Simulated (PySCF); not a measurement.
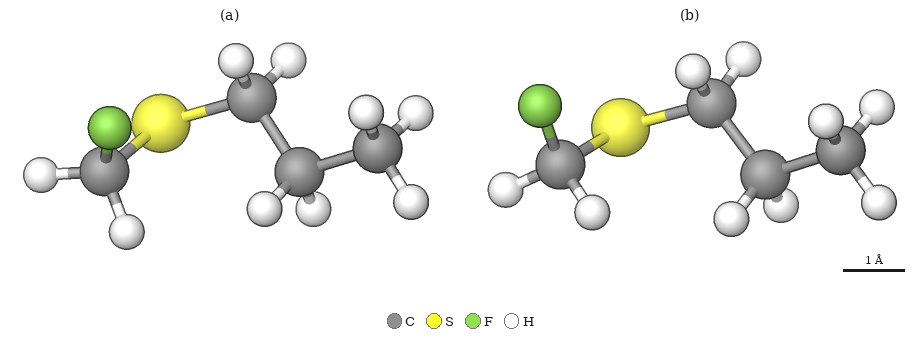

The structure of C$_{4}$H$_{9}$FS before (left) and after (right) a relaxation, at one scale.

Style: ball-and-stick. Shown at a tilt.

The start comes from MMFF94s.

These are results of PBE0-D3(BJ)/def2-SVP geometry optimisation, gas phase (PySCF), not measurements. 

Summarise the run.

The energy falls by 0.100 eV in 7 geometry steps. Largest force component: 0.74 eV/Å at the start, 0.016 eV/Å at the end. The F atom moves most after the best rigid fit: 0.65 Å. Largest moves by element: F 0.65 Å, H 0.54 Å, C 0.14 Å, S 0.08 Å. Among the contacts that change: C–S 1.806 → 1.792 Å, C–F 1.358 → 1.368 Å, C–H 1.095 → 1.102 Å, C–C 1.526 → 1.520 Å. Among the angles between lasting bonds that change: S–C–H 109.8° → 106.4°, C–C–S 112.5° → 114.9°, S–C–F 110.2° → 112.6°. Among other motions, groups turn about C–S by about 25°. The run took about 60 core-seconds on a shared host.
